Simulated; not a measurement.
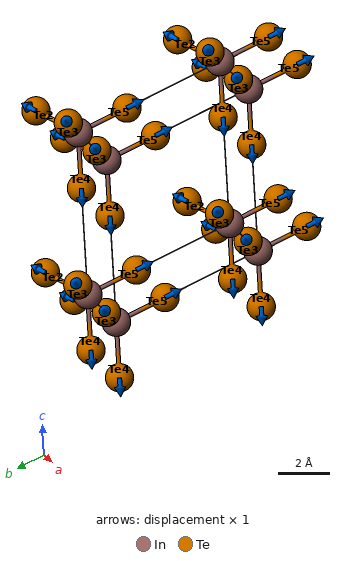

A relaxation of a crystal of InTe$_{4}$ (a generated structure, set up in I-43m) (coarse preliminary run). The starting structure is drawn; blue arrows show the displacements (the part carried along by the change of the cell is left out), at their true length.

The picture is a ball-and-stick view of the cell of the calculation, seen from a free direction.

Computed with DFT PBE, scalar-relativistic, plane waves, PAW. Settings: plane-wave cutoff 420 eV; k-point mesh 4 × 4 × 4; occupations gaussian; smearing width 0.1 eV; no spin polarisation; cell and atoms relaxed; force threshold 0.04 eV/Å; at most 70 steps.

Q: What did the optimiser do to the structure, and how much energy did it gain?

A: The largest moves relative to the cell, 0.81 Å, are those of Te atoms. In stays in place. The drawn cell changes as follows: a = b = c 6.493 → 6.108 Å (−5.9 %); the volume changes by −16.8 %. Near-neighbour distances that change, for instance: In–Te 4.260 → 3.200 Å, In–Te 2.234 → 2.908 Å, Te–Te 4.098 → 3.534 Å. New bonds form: In–Te (4.26 → 3.20 Å). The space group stays I-43m (No. 217). After 6 accepted moves (8 points after the start) the energy has fallen by 2017 meV per atom. The largest force component goes from 6.5 to 0.0048 eV/Å. Pressure: 22.05 GPa at the start and 0.10 GPa at the end. The line search rejected the trial step at point 5 of the run. At 1 point the geometry stayed and the basis and grid were re-selected for the new cell (energy shift of 0.8 meV per atom at most each time).

Timing: the PBE cell relaxation behind this (5 atoms in its input) took 30 s of wall time on one thread of Intel Xeon 6975P-C (Granite Rapids), with a peak memory of 0.49 GiB. The command was `dft run input.yaml --threads 1 --pin off --max-ram 2560MiB --backend cpu --events-out ev --progress --plain --runs-dir out`. The host was shared with other jobs. The program was a development build.
